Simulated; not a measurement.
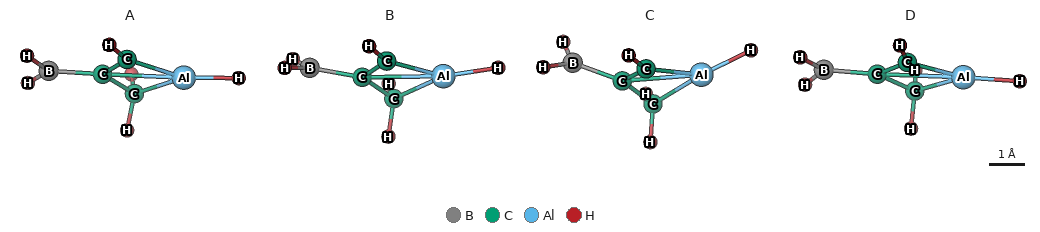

4 geometries from one relaxation of C₃H₆AlB (coarse preliminary run), in shuffled order. A ball-and-stick model, seen from a free direction.

The start comes from a force field.

The calculation used RKS PBE-D4/def2-SVP. Settings: force threshold 0.03 eV/Å; at most 200 steps.

### Order the frames from highest to lowest energy.

D, A, B, C. They are steps 0, 5, 10, 19, at +141.7 kJ/mol, +9.37 kJ/mol, +4.89 kJ/mol relative to the last. An H atom moves most after the best rigid fit: 1.35 Å. By element the largest moves are H 1.35 Å, C 0.38 Å, B 0.33 Å, Al 0.10 Å. Some distances before and after: Al–C 2.491 → 2.296 Å, Al–C 1.806 → 1.992 Å, Al–H 1.646 → 1.604 Å, Al–C 1.893 → 1.935 Å. Among the angles between lasting bonds that change: C–C–C 94.8° → 113.4°, Al–C–H 132.4° → 149.6°, C–C–Al 96.8° → 80.1°. Over 17 accepted moves (19 points after the start) the energy falls by 141.7 kJ/mol. The largest force component goes from 4.7 to 0.026 eV/Å. The line search rejected the trial steps at points 17, 18 of the run, counted from 0.

Timing: the run behind this (11 atoms in its input) took 34 s of wall time on 2 threads of Arm Neoverse V2. The command was `dft run in.yaml --threads 2 --pin off --events-out ev --progress --plain --max-ram 4352MiB`. The host was shared with other jobs. The program was a development build.
